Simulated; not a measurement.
The calculation's input:

```
crystal:
  periodic: [false, false, false]
  atoms:
    - {symbol: Si, position_ang: [0.027213, -0.720959, -0.402146]}
    - {symbol: S, position_ang: [0.312130, -2.666851, 1.096565]}
    - {symbol: O, position_ang: [-0.469501, 0.763791, -0.941537]}
    - {symbol: C, position_ang: [0.115508, 1.971398, -0.522904]}
    - {symbol: H, position_ang: [1.503835, -0.709214, -0.482305]}
    - {symbol: H, position_ang: [-0.889465, -1.521679, -1.229388]}
    - {symbol: H, position_ang: [-0.105065, -0.973928, 1.379817]}
    - {symbol: H, position_ang: [-0.304278, -0.078298, 1.168548]}
    - {symbol: H, position_ang: [-0.991034, -2.983464, 1.172664]}
    - {symbol: H, position_ang: [1.192730, 1.991763, -0.729264]}
    - {symbol: H, position_ang: [-0.359859, 2.791772, -1.062839]}
    - {symbol: H, position_ang: [-0.032315, 2.135670, 0.552789]}
basis:
  gaussian: {orbitals: def2-TZVPP}
hamiltonian: {xc: pbe0, dispersion: d4}
output: {orbitals: {seedname: orbitals}}
```

Command:

```sh
dft run in.yaml --threads 4 --pin off --events-out ev --progress --plain --max-ram 9574MiB
```

A transition-state structure; geometry: PBE0-D4/def2-TZVP.

Theory: RKS PBE0-D4/def2-TZVPP.

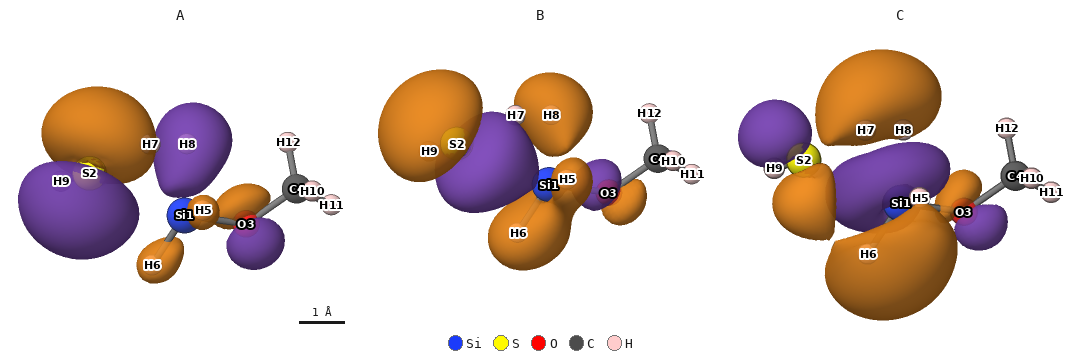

CH₅OSi···HS···H···H. Three frontier orbitals at ±0.08 Å⁻³ᐟ² (orange and purple are the two phases), in no order.

Question: Order the three orbitals by energy and name them.

Answer: B is the HOMO−1 (−7.53 eV). Its weight (Hirshfeld) is mainly on S2 (about 60 %), Si1 (about 15 %) and H8 (about 5 %). A is the HOMO (−7.09 eV). Its weight (Hirshfeld) is mainly on S2 (about 70 %), H8 (about 10 %) and O3 (about 5 %); largely a lone pair of S2. C is the LUMO (−0.46 eV). It lies mainly on Si1 (about 45 %), S2 (about 15 %), H7 (about 10 %), H8 (about 10 %) and H6 (about 10 %).

Question: What is the HOMO–LUMO gap?

Answer: 6.63 eV between the orbital energies.

A run of the PBE0-D4/def2-TZVPP calculation behind this (12 atoms in its input) took 3.7 s of wall time on 4 threads of Arm Neoverse V1. The host was shared, so the time is rough. The program was a development build.
